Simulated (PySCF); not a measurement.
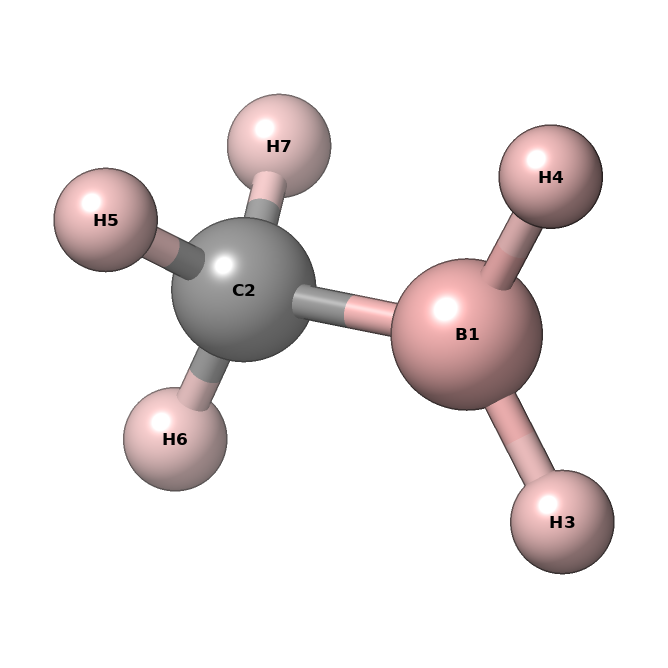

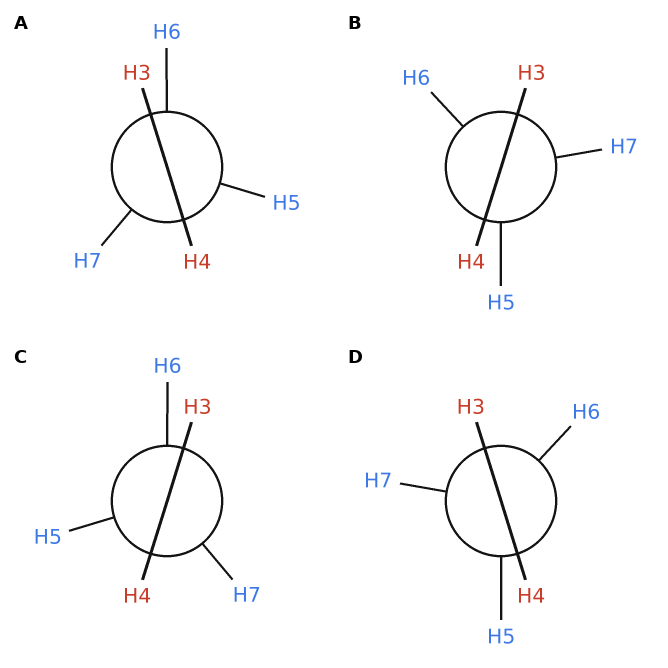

Distant atoms are faded towards the background colour. Bonds that would overlap in a projection are set slightly apart. The geometry was computed by an optimisation with PBE0-D3(BJ)/def2-SVP. No frequency run is at hand to confirm it as a minimum.

> Which Newman projection shows the view along B1–C2, with B1 in front?

A. The torsion angle H3–B1–C2–H5 is 124°, anticlinal.

Run time: the PBE0-D3(BJ)/def2-SVP geometry optimisation behind this (7 atoms in its input) took 5.5 s (wall time) on one thread of Arm Neoverse N1, with a peak memory of 0.27 GiB. The host was shared with other jobs, which can slow a run.
